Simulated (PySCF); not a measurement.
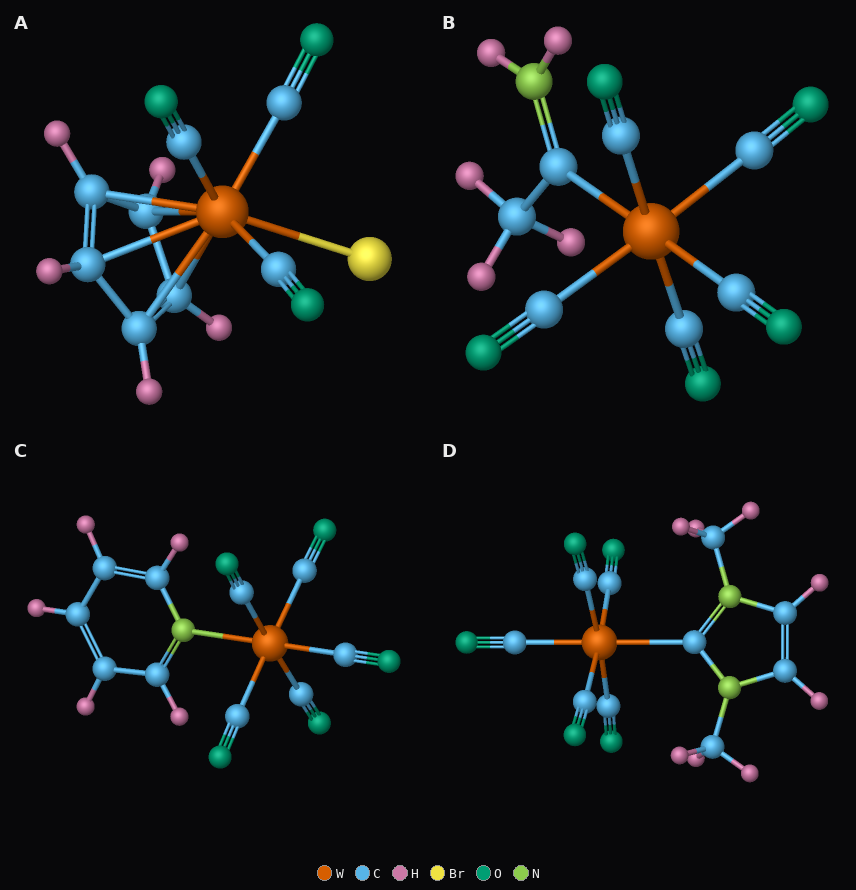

(Drawn from a calculation with PySCF.)

The species is neutral and a spin singlet.

Match each picture to its SMILES.
(1) Cn1cc[n+](C)[c-]1->[W](<-[C-]#[O+])(<-[C-]#[O+])(<-[C-]#[O+])(<-[C-]#[O+])<-[C-]#[O+]
(2) [O+]#[C-]->[W](<-[C-]#[O+])(<-[C-]#[O+])(<-[C-]#[O+])(<-[C-]#[O+])<-[n]1ccccc1
(3) [O+]#[C-]->[W+]1234([Br])(<-[C-]#[O+])(<-[C-]#[O+])<-[cH]5[cH]->1[cH]->2[cH-]->3[cH]->45
(4) C[C-](=[NH2+])->[W](<-[C-]#[O+])(<-[C-]#[O+])(<-[C-]#[O+])(<-[C-]#[O+])<-[C-]#[O+]

A is (3), B is (4), C is (2), D is (1).

Timing: 4 timed runs behind this (inputs of 18 to 26 atoms) took 4 to 9.2 min of wall time each, on 2 threads of Intel Xeon 6975P-C. The hosts were shared with other jobs.
